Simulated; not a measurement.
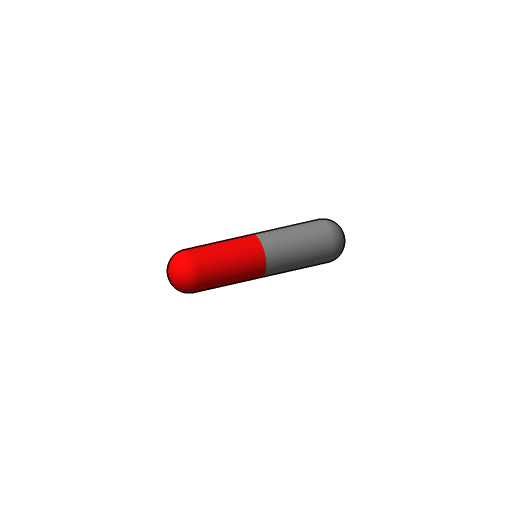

A stick model of a molecule. Every bond is drawn as one stick, whatever its order. Colours: carbon grey, oxygen red.

Computed geometry: PBE0-D4/def2-TZVP optimisation. No frequency run is at hand to confirm it as a minimum.

Give the formula.

Answer. CO, 2 atoms: 1 carbon and 1 oxygen.

How many bonds of each kind are drawn?

Answer. 1 C–O. Sticks follow a distance rule.

Time and hardware: the PBE0-D4/def2-TZVP relaxation behind this (2 atoms in its input) took 0.6 s (wall time) on 4 threads of Arm Neoverse V1. The host was shared with other jobs. The program was a development build.
